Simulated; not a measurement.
## Nudged elastic band of CH$_{5}$NO$_{2}$Si

The run: nudged elastic band of CH$_{5}$NO$_{2}$Si, SMILES NC1O[SiH2]O1. Method and program: RKS PBE0-D4/6-31G*.

It belongs to a series of runs on one base structure; here: band between the two ends. Figures and captions count atoms from 1; the log counts them from 0 in places.

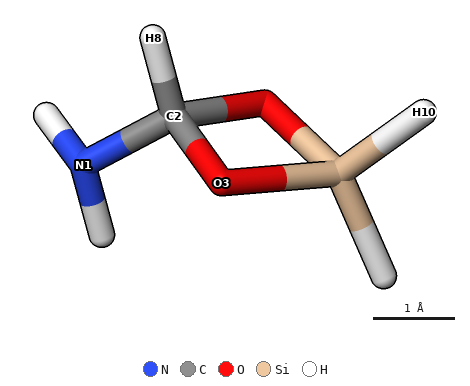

The input geometry (stick view, seen at a tilt; atoms are numbered from 1 in the order of the input). Bond lengths as drawn: C–H 1.10 Å, C–N 1.40 Å, C–O 1.43 to 1.47 Å, H–N 1.01 to 1.02 Å, H–Si 1.49 Å and O–Si 1.67 to 1.68 Å.

### Key numbers

| quantity | value |
| --- | --- |
| outcome | converged |
| highest image above the start | 0.103 eV |
| highest image above the end | 0.103 eV |
| hardware | 1 thread of Arm Neoverse V1, 24 GiB of memory available, shared host |
| wall time | 1.9 min |
| peak memory | 0.18 GiB |

### Notes

Whether the highest image is a saddle point, and of what order, was not checked.

### The input
```yaml
crystal:
  periodic: [false, false, false]
  atoms:
    - { symbol: "N", position_ang: [-0.699868, 0.941612, 1.297682] }
    - { symbol: C, position_ang: [0.313569, 0.497874, 0.436454] }
    - { symbol: O, position_ang: [0.567883, -0.894768, 0.610915] }
    - { symbol: Si, position_ang: [0.336601, -1.111396, -1.041303] }
    - { symbol: O, position_ang: [-0.010333, 0.524616, -0.992224] }
    - { symbol: H, position_ang: [-0.843219, 1.941785, 1.208727] }
    - { symbol: H, position_ang: [-1.573436, 0.459, 1.108397] }
    - { symbol: H, position_ang: [1.218112, 1.095261, 0.595489] }
    - { symbol: H, position_ang: [-0.782661, -2.015387, -1.419545] }
    - { symbol: H, position_ang: [1.556452, -1.489796, -1.801493] }
basis:
  gaussian: { orbitals: "6-31G*" }
hamiltonian:
  xc: pbe0
  dispersion: d4
neb:
  order_check: false
  images: 4
  f_tol: 0.03
  max_iterations: 60
  initial_path: idpp
  climbing: false
  final_atoms:
    - { symbol: "N", position_ang: [-0.81372197, 1.21328706, 0.96033611] }
    - { symbol: C, position_ang: [0.26138056, 0.62072968, 0.28331501] }
    - { symbol: O, position_ang: [0.53494983, -0.77749398, 0.62641653] }
    - { symbol: Si, position_ang: [0.35258471, -1.14915521, -0.99467796] }
    - { symbol: O, position_ang: [-0.01329971, 0.48880256, -1.109945] }
    - { symbol: H, position_ang: [-0.59533495, 1.35381937, 1.94078561] }
    - { symbol: H, position_ang: [-1.65100691, 0.64379712, 0.88024812] }
    - { symbol: H, position_ang: [1.17258855, 1.20245392, 0.46053644] }
    - { symbol: H, position_ang: [-0.75524507, -2.07971523, -1.34075032] }
    - { symbol: H, position_ang: [1.59020495, -1.56772431, -1.70316553] }
```

Launched with:
```bash
dft run input.yaml --threads 1 --pin off --max-ram 2048MiB --backend cpu --events-out ev --progress --plain --runs-dir out
```

### Output
```
Engine: dft, aarch64-unknown-linux-gnu
Functional definition: PBE0
  parameter a = 0.25
  parameter kappa = 0.804
  parameter beta = 0.06672455060314922
  exchange = (1 - a)*pbe_x(kappa = kappa, mu = beta*pi^2/3) + a*exact_x
  correlation = pbe_c(beta = beta)
945 factors; integrals over basis functions are off by at most 4.5e-4 eV
mean field evaluation 1: about -14563.1053 eV, gradient 6.2e1 eV
mean field evaluation 2: about -14556.4874 eV, gradient 8.6e1 eV
mean field evaluation 4: about -14569.9169 eV, gradient 3.0e0 eV
mean field evaluation 8: about -14569.9590 eV, gradient 1.1e-1 eV
mean field evaluation 16: about -14569.9591 eV, gradient 2.7e-5 eV
mean field -14569.95905442 eV, -535.4361193771 hartree, gradient 2.7e-5 eV, S^2 0.000000; 0 other end points of the search recorded, 0 dependent functions left out
the calculation of the forces begins
reference -14569.95907866 eV, -535.4361202678 hartree; 24, 24 occupied and 65, 65 virtual orbitals, 945 factors
945 factors; integrals over basis functions are off by at most 4.4e-4 eV
mean field evaluation 32: about -14569.9591 eV, gradient 2.7e-5 eV
mean field -14569.95905785 eV, -535.4361195030 hartree, gradient 2.7e-5 eV, S^2 0.000000; 0 other end points of the search recorded, 0 dependent functions left out
[... from here on the field's lines of each further geometry are left out, up to the last ...]
NEB iter   1: max|band force component| = 1.039e0 eV/Å  barrier→ = 0.1861 eV  barrier← = 0.1861 eV  Δτ_max = 0.0592 Å  (156 SCF iters)
NEB iter   2: max|band force component| = 2.039e-1 eV/Å  barrier→ = 0.1148 eV  barrier← = 0.1148 eV  Δτ_max = 0.0301 Å  (114 SCF iters)
NEB iter   3: max|band force component| = 9.104e-2 eV/Å  barrier→ = 0.1072 eV  barrier← = 0.1072 eV  Δτ_max = 0.0217 Å  (116 SCF iters)
NEB iter   4: max|band force component| = 8.346e-2 eV/Å  barrier→ = 0.1039 eV  barrier← = 0.1039 eV  Δτ_max = 0.0094 Å  (116 SCF iters)
the calculation of the forces begins
reference -14569.94181181 eV, -535.4354857229 hartree; 24, 24 occupied and 65, 65 virtual orbitals, 945 factors
945 factors; integrals over basis functions are off by at most 4.5e-4 eV
mean field -14569.85647760 eV, -535.4323497482 hartree, gradient 2.0e-5 eV, S^2 0.000000; 1 other end points of the search recorded, 0 dependent functions left out
the calculation of the forces begins
reference -14569.85650183 eV, -535.4323506389 hartree; 24, 24 occupied and 65, 65 virtual orbitals, 945 factors
NEB iter   5: max|band force component| = 2.823e-2 eV/Å  barrier→ = 0.1032 eV  barrier← = 0.1032 eV  Δτ_max = 0.0000 Å  (204 SCF iters)
```

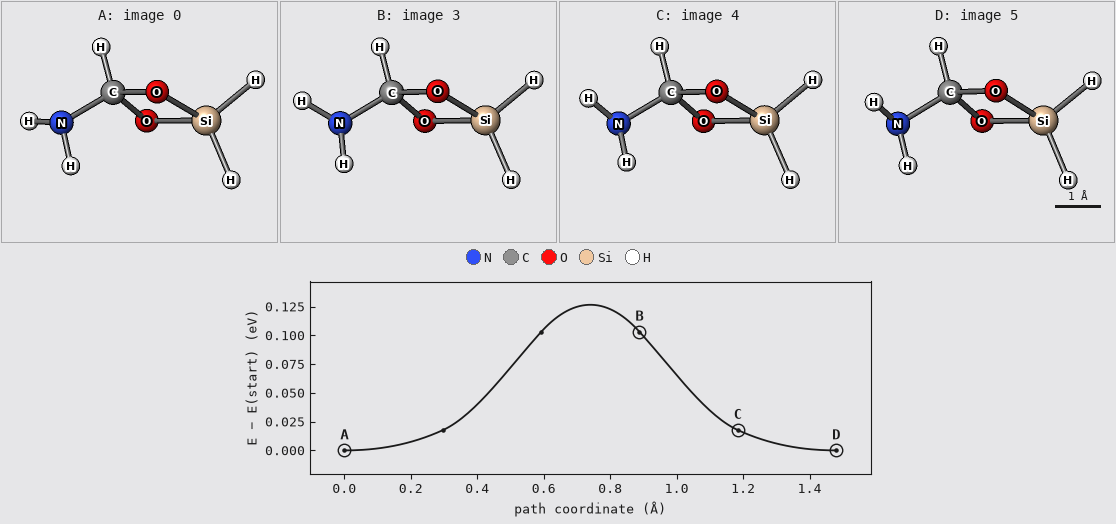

Images of the last band (counted from 0; ball-and-stick, seen at a tilt) above the energy along the path; the line is a cubic interpolation that uses the forces. The highest image is number 3, 0.103 eV above the start and 0.103 eV above the end; start and end have the same energy. The path is 1.48 Å long. The band converged in 5 iterations.

```
Total energy: -14570.02298833 eV, -535.4384689048 hartree
Atom 0 at    -0.825517     1.125718     0.984301 Å, force    -0.056052     0.141793    -0.194446 eV/Å
Atom 1 at     0.241834     0.564222     0.311074 Å, force    -0.019179     0.023673    -0.052751 eV/Å
Atom 2 at     0.534854    -0.828192     0.633451 Å, force    -0.040143     0.034346     0.019111 eV/Å
Atom 3 at     0.387132    -1.192551    -0.996637 Å, force    -0.000453    -0.012825     0.009263 eV/Å
Atom 4 at    -0.011664     0.428793    -1.107533 Å, force     0.030953    -0.005944    -0.032203 eV/Å
Atom 5 at    -0.657103     1.819562     1.689615 Å, force     0.055413    -0.125355     0.168150 eV/Å
Atom 6 at    -1.679302     0.596176     1.056599 Å, force     0.020776    -0.046220     0.063886 eV/Å
Atom 7 at     1.137787     1.170770     0.479913 Å, force    -0.006879     0.013016    -0.018284 eV/Å
Atom 8 at    -0.687952    -2.157776    -1.354216 Å, force     0.003232    -0.005088     0.007718 eV/Å
Atom 9 at     1.643029    -1.577921    -1.693468 Å, force     0.012334    -0.017396     0.029556 eV/Å
Dipole moment:    -0.084599     0.023817     0.197848 e Å
this run last wrote the band of iteration 5 to [file]
```

### The last band as extended XYZ (Å, eV, eV/Å)
```
10
Properties=species:S:1:pos:R:3:forces:R:3 image=0 energy=-14570.12618
N    -0.6999    0.9416    1.2977    0.0001  -0.0023  -0.0010
C     0.3136    0.4979    0.4365   -0.0011   0.0044   0.0014
O     0.5679   -0.8948    0.6109    0.0001  -0.0007   0.0015
Si    0.3366   -1.1114   -1.0413   -0.0001  -0.0006  -0.0029
O    -0.0103    0.5246   -0.9922   -0.0001   0.0000   0.0005
H    -0.8432    1.9418    1.2087    0.0011   0.0007  -0.0003
H    -1.5734    0.4590    1.1084   -0.0008  -0.0005   0.0003
H     1.2181    1.0953    0.5955    0.0009  -0.0006  -0.0004
H    -0.7827   -2.0154   -1.4195    0.0000  -0.0003   0.0003
H     1.5565   -1.4898   -1.8015    0.0001   0.0000   0.0005
10
Properties=species:S:1:pos:R:3:forces:R:3 image=1 energy=-14570.10861
N    -0.7245    0.9406    1.2747    0.0231  -0.0201   0.0562
C     0.2806    0.5012    0.4079    0.0029  -0.0218  -0.0003
O     0.5841   -0.8851    0.6082    0.0039  -0.0051   0.0132
Si    0.3564   -1.1449   -1.0337   -0.0139   0.0011  -0.0029
O    -0.0639    0.4778   -1.0137   -0.0031   0.0215   0.0386
H    -0.7507    1.9466    1.3749   -0.0340   0.0263  -0.1115
H    -1.6398    0.5801    1.0278    0.0235  -0.0202  -0.0033
H     1.1733    1.1213    0.5436    0.0144  -0.0167   0.0220
H    -0.7231   -2.1018   -1.3977   -0.0065   0.0119  -0.0018
H     1.5908   -1.4871   -1.7890   -0.0103   0.0232  -0.0103
10
Properties=species:S:1:pos:R:3:forces:R:3 image=2 energy=-14570.02327
N    -0.7655    0.9941    1.1602    0.0746  -0.1440   0.1875
C     0.2564    0.5323    0.3538    0.0118  -0.0454   0.0403
O     0.5742   -0.8565    0.6093    0.0381  -0.0212  -0.0118
Si    0.3784   -1.1735   -1.0220   -0.0083   0.0044  -0.0135
O    -0.0468    0.4478   -1.0708   -0.0320   0.0159   0.0430
H    -0.6966    1.9059    1.5740   -0.0591   0.1257  -0.1675
H    -1.6914    0.6228    1.0209   -0.0222   0.0482  -0.0624
H     1.1440    1.1572    0.4981    0.0056  -0.0141   0.0179
H    -0.6959   -2.1403   -1.3774   -0.0019   0.0061  -0.0072
H     1.6261   -1.5408   -1.7430   -0.0067   0.0244  -0.0262
10
Properties=species:S:1:pos:R:3:forces:R:3 image=3 energy=-14570.02296
N    -0.8255    1.1257    0.9843   -0.0561   0.1418  -0.1944
C     0.2418    0.5642    0.3111   -0.0192   0.0237  -0.0528
O     0.5349   -0.8282    0.6335   -0.0401   0.0343   0.0191
Si    0.3871   -1.1926   -0.9966   -0.0005  -0.0128   0.0093
O    -0.0117    0.4288   -1.1075    0.0310  -0.0059  -0.0322
H    -0.6571    1.8196    1.6896    0.0554  -0.1254   0.1681
H    -1.6793    0.5962    1.0566    0.0208  -0.0462   0.0639
H     1.1378    1.1708    0.4799   -0.0069   0.0130  -0.0183
H    -0.6880   -2.1578   -1.3542    0.0032  -0.0051   0.0077
H     1.6430   -1.5779   -1.6935    0.0123  -0.0174   0.0296
10
Properties=species:S:1:pos:R:3:forces:R:3 image=4 energy=-14570.10844
N    -0.8533    1.2229    0.8975   -0.0094   0.0509  -0.0385
C     0.2311    0.6095    0.2631   -0.0039  -0.0066  -0.0206
O     0.5060   -0.7725    0.6562   -0.0120   0.0409   0.0133
Si    0.3816   -1.2003   -0.9598   -0.0106  -0.0061   0.0066
O    -0.0114    0.4213   -1.1368   -0.0036   0.0110  -0.0088
H    -0.6100    1.6391    1.7866    0.0244  -0.1017   0.0592
H    -1.6506    0.6039    0.9964    0.0155  -0.0025  -0.0270
H     1.1335    1.2083    0.4272   -0.0017   0.0185  -0.0251
H    -0.6914   -2.1715   -1.3048   -0.0012   0.0003   0.0138
H     1.6477   -1.6120   -1.6224    0.0025  -0.0047   0.0272
10
Properties=species:S:1:pos:R:3:forces:R:3 image=5 energy=-14570.12618
N    -0.8211    1.2169    0.9493    0.0020   0.0017  -0.0061
C     0.2548    0.6296    0.2690    0.0035  -0.0064   0.0085
O     0.5552   -0.7578    0.6330   -0.0018   0.0032  -0.0023
Si    0.3584   -1.1610   -0.9788   -0.0015  -0.0057   0.0064
O    -0.0353    0.4686   -1.1181   -0.0025   0.0040  -0.0061
H    -0.5926    1.3783    1.9243   -0.0016  -0.0009   0.0016
H    -1.6500    0.6329    0.8901   -0.0011  -0.0011   0.0020
H     1.1587    1.2288    0.4242    0.0023   0.0045   0.0004
H    -0.7386   -2.1151   -1.2941    0.0003   0.0000  -0.0018
H     1.5935   -1.5724   -1.6958    0.0004   0.0006  -0.0026
```
